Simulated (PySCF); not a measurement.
Input file:

```
{"job": {"kind": "nmr", "xc": "PBE0", "basis": "pcSseg-1"}, "charge": 0, "multiplicity": 1}
N     -3.979080    -1.407336    -1.048283
C     -3.049960    -1.230370    -0.405233
C     -1.904083    -0.996725     0.402098
S     -2.165201    -0.038715     1.928419
C     -1.276289     0.356821     0.408362
C      0.214987     0.466424     0.485215
S      0.917101     0.129664    -1.181085
Si     2.994013     0.513811    -0.782513
H     -1.256333    -1.861168     0.516914
H     -1.753525     1.115352    -0.204706
H      0.512297     1.470822     0.786983
H      0.621932    -0.263522     1.185725
H      3.411562    -0.413579     0.263603
H      3.619817     0.275956    -2.066942
H      3.088348     1.890555    -0.310470
```

Launched as:

```sh
OMP_NUM_THREADS=1 python probes_run.py task.json out
```

Geometry: GFN2-xTB.

All numbers below come from PBE0/pcSseg-1, SCF density, gas phase, non-relativistic (PySCF).

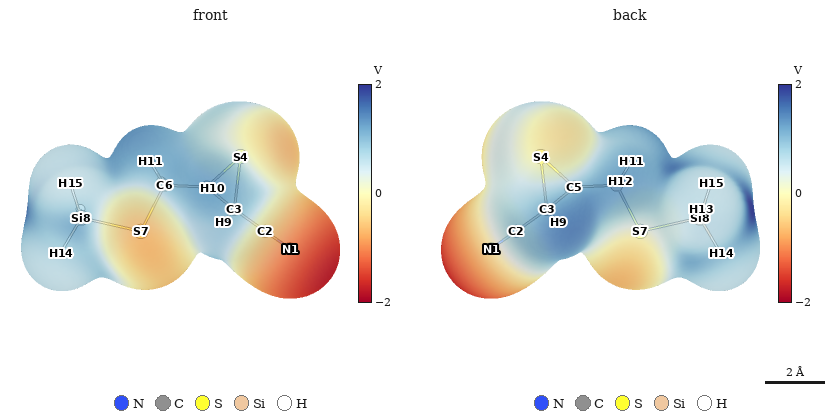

C4H7NS2Si. The molecular electrostatic potential painted on the density surface at 0.002 e/bohr³, seen from the front and from behind; red is negative and blue positive.

Where is the surface potential most negative and most positive?

The most negative region (about −1.8 V) lies over N1, the most positive (about +1.9 V) over Si8. N1 is a likely acceptor of a hydrogen bond.

What dipole moment does the calculation give?

Its dipole moment is 5.31 D.

Timing: the PBE0/pcSseg-1 NMR shielding run behind this (15 atoms in its input) took 2.2 min (wall time) on one thread of Intel Xeon at 2.5 GHz, with a peak memory of 0.9 GiB. The host was shared with other jobs.
